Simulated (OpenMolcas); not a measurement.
Excited-state calculation of C2H6Al (part 1 of 3)

- system: C2H6Al, multiplicity 2, SMILES [CH3][Al][CH3]
- method: CASSCF/ANO-S-VDZ (OpenMolcas 26.06)

The geometry comes from this level: PBE0-D4/def2-TZVP.

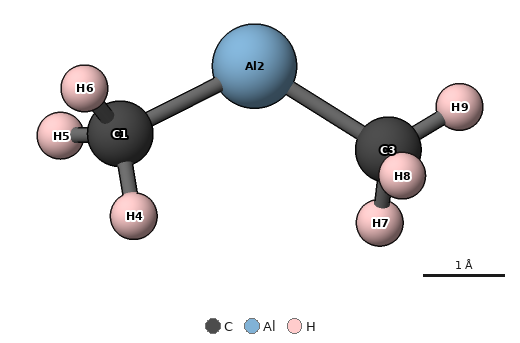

*The structure (ball-and-stick view, seen at a tilt; atoms are numbered from 1 in the order of the input). Sticks mark near contacts.*

Bond lengths as drawn: Al–C 1.97 Å and C–H 1.09 to 1.10 Å.

**The input**
```
&GATEWAY
  Coord = struct.xyz
  Basis = ANO-S-VDZ
  Group = NoSym
  RICD

&SEWARD

&RASSCF
  FileOrb = $CurrDir/step2.RasOrb
  Spin = 2
  Nactel = 3 0 0
  Inactive = 14
  Ras2 = 3
  CIRoot = 3 3 1
  OrbListing = NoCore

&RASSI
  NrOfJobIphs = 1 all
```

**File struct.xyz**
```
9

C     -0.810700     1.130600    -0.941500
Al     0.731000     0.705500     0.211900
C      0.877300    -1.111400     0.957800
H     -1.467800     0.264500    -1.069000
H     -0.481900     1.460900    -1.931900
H     -1.401500     1.950000    -0.519700
H      0.915300    -1.838200     0.137400
H     -0.021800    -1.337900     1.543500
H      1.748700    -1.270300     1.594400
```

Run on 1 thread of Intel Xeon (Granite Rapids), 64 GiB of memory available, shared host.

Launch command:
```bash
export MOLCAS_MEM=1860
pymolcas step5.inp > step5.log
```

**The program's output**
```
--- Start Module: gateway ---

                                              &GATEWAY

                       available to each process: 1.9 GB of memory, 1 thread

++    Symmetry information:
      ---------------------

                    Character Table for C1

                             E
                    a        1  x, y, xy, Rz, z, xz, Ry, yz, Rx, I
--

++    Basis set information:
      ----------------------

      Basis set label: C.ANO-S...3S2P.

      Electronic valence basis set:
      ------------------
      Associated Effective Charge   6.000000 au
      Associated Actual Charge      6.000000 au
      Nuclear Model: Point charge

      Shell  nPrim  nBasis  Cartesian Spherical Contaminant
         s      10       3        X
         p       6       2        X

      Basis set label: AL.ANO-S...4S3P.

      Electronic valence basis set:
      ------------------
      Associated Effective Charge  13.000000 au
      Associated Actual Charge     13.000000 au
      Nuclear Model: Point charge

      Shell  nPrim  nBasis  Cartesian Spherical Contaminant
         s      13       4        X
         p      10       3        X

      Basis set label: C.ANO-S...3S2P.

      Electronic valence basis set:
      ------------------
      Associated Effective Charge   6.000000 au
      Associated Actual Charge      6.000000 au
      Nuclear Model: Point charge

      Shell  nPrim  nBasis  Cartesian Spherical Contaminant
         s      10       3        X
         p       6       2        X

      Basis set label: H.ANO-S...2S.

      Electronic valence basis set:
      ------------------
      Associated Effective Charge   1.000000 au
      Associated Actual Charge      1.000000 au
      Nuclear Model: Point charge

      Shell  nPrim  nBasis  Cartesian Spherical Contaminant
         s       7       2        X
--

++    Molecular structure info:
      -------------------------

                    ************************************************
                    **** Cartesian Coordinates / bohr, angstrom ****
                    ************************************************

     Center  Label                x              y              z                     x              y              z
        1      C1              -1.532001       2.136524      -1.779177             -0.810700       1.130600      -0.941500
        2      AL2              1.381390       1.333202       0.400433              0.731000       0.705500       0.211900
        3      C3               1.657857      -2.100242       1.809980              0.877300      -1.111400       0.957800
        4      H4              -2.773740       0.499833      -2.020117             -1.467800       0.264500      -1.069000
        5      H5              -0.910659       2.760701      -3.650762             -0.481900       1.460900      -1.931900
        6      H6              -2.648451       3.684966      -0.982091             -1.401500       1.950000      -0.519700
        7      H7               1.729666      -3.473695       0.259648              0.915300      -1.838200       0.137400
        8      H8              -0.041196      -2.528265       2.916792             -0.021800      -1.337900       1.543500
        9      H9               3.304564      -2.400519       3.012979              1.748700      -1.270300       1.594400

                    ***************************************
                    *    InterNuclear Distances / bohr    *
                    ***************************************

               1 C1            2 AL2           3 C3            4 H4            5 H5            6 H6
    1 C1       0.000000
    2 AL2      3.726107        0.000000
    3 C3       6.403704        3.721799        0.000000
    4 H4       2.068509        4.880438        6.408516        0.000000
    5 H5       2.068452        4.868616        7.748918        3.352849        0.000000
    6 H6       2.068690        4.866393        7.733600        3.352353        3.316021        0.000000
    7 H7       6.802194        4.821553        2.072452        6.423933        7.818588        8.482703
    8 H8       6.784901        4.823561        2.072443        6.403846        8.477139        7.784812
    9 H9       8.181802        4.946177        2.061315        8.407727        9.423998        9.403834

               7 H7            8 H8            9 H9
    7 H7       0.000000
    8 H8       3.330196        0.000000
    9 H9       3.348558        3.349579        0.000000

                    *******************************************
                    *    InterNuclear Distances / angstrom    *
                    *******************************************

               1 C1            2 AL2           3 C3            4 H4            5 H5            6 H6
    1 C1       0.000000
    2 AL2      1.971771        0.000000
    3 C3       3.388694        1.969491        0.000000
    4 H4       1.094608        2.582616        3.391241        0.000000
    5 H5       1.094577        2.576361        4.100551        1.774251        0.000000
    6 H6       1.094704        2.575184        4.092445        1.773989        1.754763        0.000000
    7 H7       3.599566        2.551456        1.096694        3.399399        4.137418        4.488853
    8 H8       3.590415        2.552518        1.096689        3.388769        4.485909        4.119545
    9 H9       4.329623        2.617404        1.090801        4.449178        4.986965        4.976295

               7 H7            8 H8            9 H9
    7 H7       0.000000
    8 H8       1.762264        0.000000
    9 H9       1.771981        1.772521        0.000000

                    **************************************
                    *    Valence Bond Angles / degree    *
                    **************************************
                          Atom centers                 Phi
                      4 H4       1 C1       5 H5       108.28
                      4 H4       1 C1       6 H6       108.25
                      5 H5       1 C1       6 H6       106.55
                      7 H7       3 C3       8 H8       106.92
                      7 H7       3 C3       9 H9       108.20
                      8 H8       3 C3       9 H9       108.25
--

            Nuclear Potential Energy             88.85747350 au

--- Stop Module: gateway /rc=_RC_ALL_IS_WELL_ ---

--- Start Module: seward ---

                                              &SEWARD

                       available to each process: 1.9 GB of memory, 1 thread

               SEWARD will generate:
                  Multipole Moment integrals up to order  2
                  Kinetic Energy integrals
                  Nuclear Attraction integrals (point charge)
                  One-Electron Hamiltonian integrals
                  Velocity integrals
                  Orbital angular momentum around (  0.6564   0.6127   0.1877 )
                  Velocity quadrupole around (  0.6564   0.6127   0.1877 )
                  RI decomposed two-electron repulsion integrals stored Cholesky style
                   - acCD auxiliary basis
                   - CD Threshold:   1.00E-04

                   Integrals are discarded if absolute value <: 1.00E-14
                   Integral cutoff threshold is set to       <: 1.00E-16

            Nuclear Potential Energy             88.85747350 au

      Basis set specifications :
      Symmetry species         a
      Basis functions           43

--- Stop Module: seward /rc=_RC_ALL_IS_WELL_ ---

--- Start Module: rasscf ---

                                              &RASSCF

                       available to each process: 1.9 GB of memory, 1 thread

      Header of the ONEINT file:
      --------------------------

      OrdInt status: non-squared

      Cartesian coordinates in angstrom:
      -----------------------------------------------------
      No.  Label        X            Y            Z
      -----------------------------------------------------
       1   C1        -0.81070000   1.13060000  -0.94150000
       2   AL2        0.73100000   0.70550000   0.21190000
       3   C3         0.87730000  -1.11140000   0.95780000
       4   H4        -1.46780000   0.26450000  -1.06900000
       5   H5        -0.48190000   1.46090000  -1.93190000
       6   H6        -1.40150000   1.95000000  -0.51970000
       7   H7         0.91530000  -1.83820000   0.13740000
       8   H8        -0.02180000  -1.33790000   1.54350000
       9   H9         1.74870000  -1.27030000   1.59440000
      -----------------------------------------------------
      Nuclear repulsion energy =   88.85747350

++    Wave function specifications:
      -----------------------------

      Number of closed shell electrons          28
      Number of electrons in active shells       3
      Max number of holes in RAS1 space          0
      Max nr of electrons in RAS3 space          0
      Number of inactive orbitals               14
      Number of active orbitals                  3
      Number of secondary orbitals              26
      Spin quantum number                      0.5
      State symmetry                             1
--

++    Orbital specifications:
      -----------------------

      Symmetry species                           1
                                                 a
      Frozen orbitals                            0
      Inactive orbitals                         14
      Active orbitals                            3
      RAS1 orbitals                              0
      RAS2 orbitals                              3
      RAS3 orbitals                              0
      Secondary orbitals                        26
      Deleted orbitals                           0
      Number of basis functions                 43
--

++    CI expansion specifications:
      ----------------------------

      Number of CSFs                             8
      Number of determinants                     9
      Number of root(s) required                 3
      Root chosen for geometry opt.              3
      CI roots used                              1     2     3
      weights                                0.333 0.333 0.333
      highest root included in the CI            3
      max. size of the explicit Hamiltonian      8
--

++    Optimization specifications:
      ----------------------------

      RASSCF algorithm: LK RI/DF
      Maximum number of macro iterations       200
      Maximum number of SX iterations          100
      Threshold for RASSCF energy            1.000E-08
      Threshold for max MO rotation          1.000E-01
      Threshold for max BLB element          1.000E-04
      Level shift parameter                  5.000E-01
      Make Quasi-Newton update
--

      The MO-coefficients are taken from the file:
      step2.RasOrb
      Title: RASSCF average (pseudo-natural) orbitals

      Total molecular charge    0.00

      ************************************************************************************************************************
      *                                            Wave function control section                                             *
      ************************************************************************************************************************

                                         RASSCF iterations: Energy and convergence statistics
                                         ----------------------------------------------------

          iter iter root      energy       change     param      element    value   shift minimum  type update hh:mm:ss
 Nr of preliminary CI iterations:   1
        1   1    3    0  -320.97844841    0.00E+00  -9.93E-06   16  21 1  6.82E-06   0.43   0.00    SX    NO    0:00:00
        2   1    2    0  -320.97844841   -3.07E-10  -6.82E-06   16  21 1  4.69E-06   0.43   0.00    SX    NO    0:00:00
        3   1    2    0  -320.97844841   -1.17E-10  -4.84E-06   16  21 1  3.32E-06   0.43   0.00    SX    NO    0:00:00
        4   1    2    0  -320.97844841   -5.59E-11  -3.49E-06   16  21 1  2.40E-06   0.43   0.00    SX    NO    0:00:00
      Convergence after  4 iterations
        5   1    2    0  -320.97844841   -2.79E-11  -3.49E-06   16  21 1  1.75E-06   0.43   0.00    SX    NO    0:00:00

      ************************************************************************************************************************
                                                      Wave function printout:
                       occupation of active orbitals, and spin coupling of open shells (u,d: Spin up or down)
      ************************************************************************************************************************

      Note: transformation to natural orbitals
      has been made, which may change the order of the CSFs.

      printout of CI-coefficients larger than  0.05 for root  1
      energy=    -321.069501
      conf/sym  111     Coeff  Weight
             1  2u0   0.99994 0.99988

      printout of CI-coefficients larger than  0.05 for root  2
      energy=    -320.988564
      conf/sym  111     Coeff  Weight
             3  20u   0.99824 0.99649
             5  02u  -0.05868 0.00344

      printout of CI-coefficients larger than  0.05 for root  3
      energy=    -320.877280
      conf/sym  111     Coeff  Weight
             2  u20  -0.97349 0.94768
             7  u02   0.22866 0.05229

      Natural orbitals and occupation numbers for root  1
      sym 1:   1.999812   0.999993   0.000195

      Natural orbitals and occupation numbers for root  2
      sym 1:   1.993046   0.006954   1.000000

      Natural orbitals and occupation numbers for root  3
      sym 1:   0.999982   1.895394   0.104623

      ************************************************************************************************************************
      *                                                    Final results                                                     *
      ************************************************************************************************************************

++    Final optimization conditions:
      ------------------------------

      Average CI energy                            -320.97844841
      RASSCF energy for state  3                   -320.87728040
      Super-CI energy                                -0.00000000
      RASSCF energy change                           -0.00000000
      Max change in MO coefficients               4.259E-06
      Max non-diagonal density matrix element    -3.491E-06
      Maximum BLB matrix element                  1.748E-06
      (orbital pair  16,  21 in symmetry   1)
      Norm of electronic gradient            1.294E-01
--

      Final state energy(ies):
      ------------------------

::    RASSCF root number  1 Total energy:   -321.06950101
::    RASSCF root number  2 Total energy:   -320.98856382
::    RASSCF root number  3 Total energy:   -320.87728040

++    Molecular orbitals:
      -------------------

      Pseudonatural active orbitals and approximate occupation numbers

      Molecular orbitals for symmetry species 1: a

      Orbital                 1         2         3         4         5         6         7         8         9        10
      Energy           -58.4815  -11.2233  -11.2207   -4.8981   -3.2101   -3.2097   -3.2096   -0.9472   -0.9346   -0.5739
      Occ. No.           2.0000    2.0000    2.0000    2.0000    2.0000    2.0000    2.0000    2.0000    2.0000    2.0000
```

Run time: the OpenMolcas run behind this (9 atoms in its input) took 1.7 s of wall time on one thread of Intel Xeon 6975P-C (Granite Rapids). The machine was shared with other jobs, which can slow a run.
